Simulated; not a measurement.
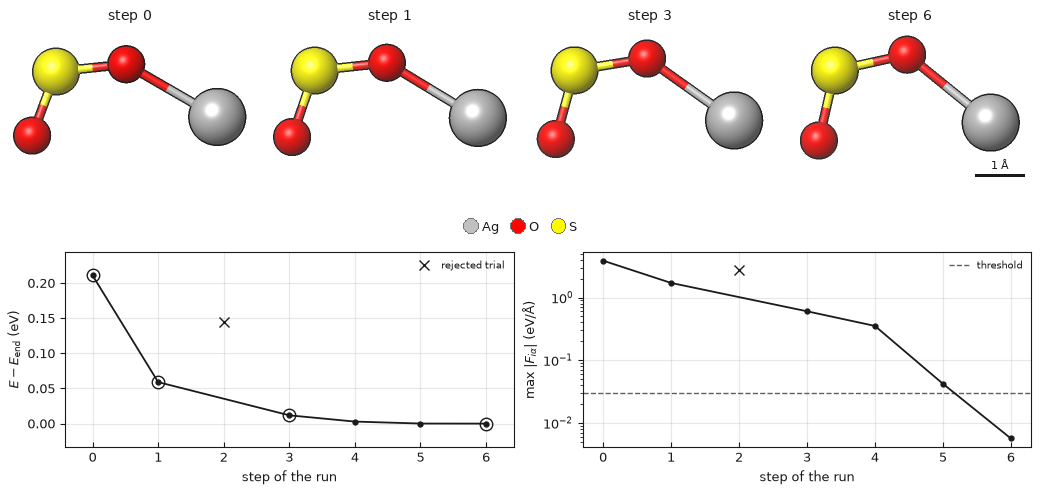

Frames of a relaxation of AgSO$_{2}$ (charge +1) (coarse preliminary run), marked on the history of the run. The picture is a ball-and-stick view, seen face on.

Method: RKS PBE-D4/def2-SVP.

The input:
```yaml
crystal:
  periodic: [false, false, false]
  atoms:
    - {symbol: Ag, position_ang: [0.176000, -1.911400, -1.227800]}
    - {symbol: O, position_ang: [-0.034800, 0.599100, 1.634900]}
    - {symbol: S, position_ang: [-0.250900, 1.122300, 0.341500]}
    - {symbol: O, position_ang: [0.109800, 0.190100, -0.748600]}
basis:
  gaussian: {orbitals: def2-SVP}
total_charge: 1
hamiltonian: {xc: pbe, dispersion: d4}
relax: {f_tol: 0.03, max_steps: 250}
```

Launched with:
```bash
dft run in.yaml --threads 4 --pin off --events-out ev --progress --plain --max-ram 9574MiB
```

Describe the path.

Answer. The energy falls by 0.211 eV in 5 accepted moves (6 points after the start). The largest force component goes from 3.9 to 0.0057 eV/Å. The line search rejected the trial step at point 2 of the run. O4 moves most after the best rigid fit: 0.23 Å. By element the largest moves are O 0.23 Å, Ag 0.18 Å, S 0.13 Å. Some distances before and after: O2–S3 1.412 → 1.469 Å, Ag1–O4 2.156 → 2.210 Å, S3–O4 1.479 → 1.518 Å. Among the angles between lasting bonds that change: Ag1–O4–S3 141.8° → 128.6°. Groups turn about S3–O4 by about 30°. The run took 4.6 s on 4 threads of Arm Neoverse V1, on a shared host. From step 0 to 1: S and O atoms move most (0.07 Å), energy −0.152 eV. From step 1 to 3: O4 moves most (0.10 Å), energy −0.047 eV. From step 3 to 6: Ag and O atoms move most (0.08 Å), energy −0.012 eV.
